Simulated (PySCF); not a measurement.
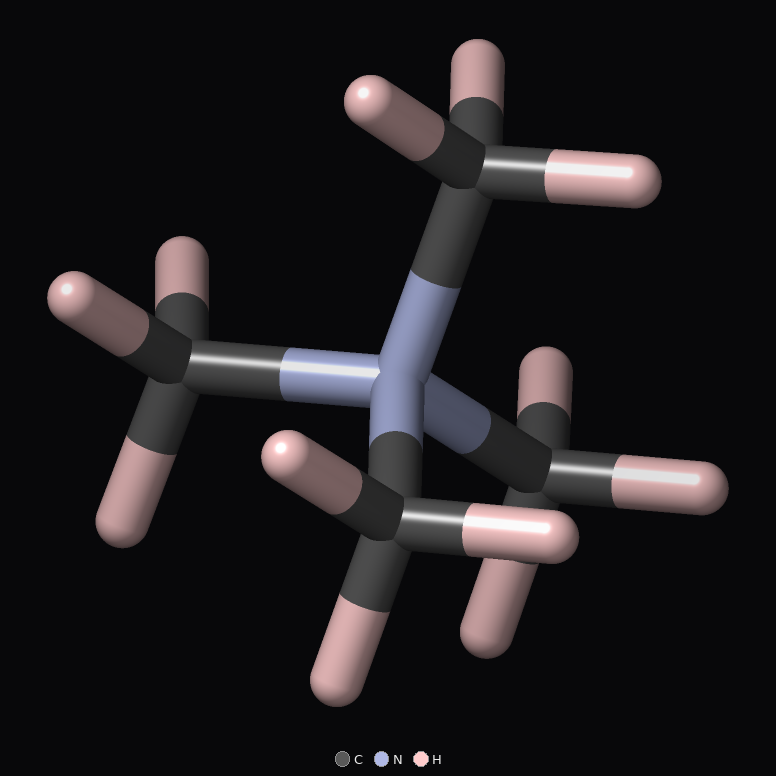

State: charge +1, singlet. The computed structure is the end point of a GFN2-xTB optimisation. No frequency run is at hand to confirm it as a minimum. Level of theory: PBE0/def2-SVPD, gas phase (PySCF 2.14.0). Excitations: vertical, linear response.

Q: Give the lowest vertical singlet excitation at this level.

A: 10.74 eV.

Q: Give the mean static polarisability at this level.

A: 51.9 bohr³.

Q: Give the brightest of the 6 lowest singlets at this level.

A: 11.06 eV.

Q: What is the LUMO energy (Kohn–Sham orbital)?

A: −3.86 eV.

Cost: the TDDFT PBE0/def2-SVPD run behind this (17 atoms in its input) took 47 s of wall time on one thread of Arm Neoverse N1, with a peak memory of 0.76 GiB. The host was shared with other jobs, which can slow a run.
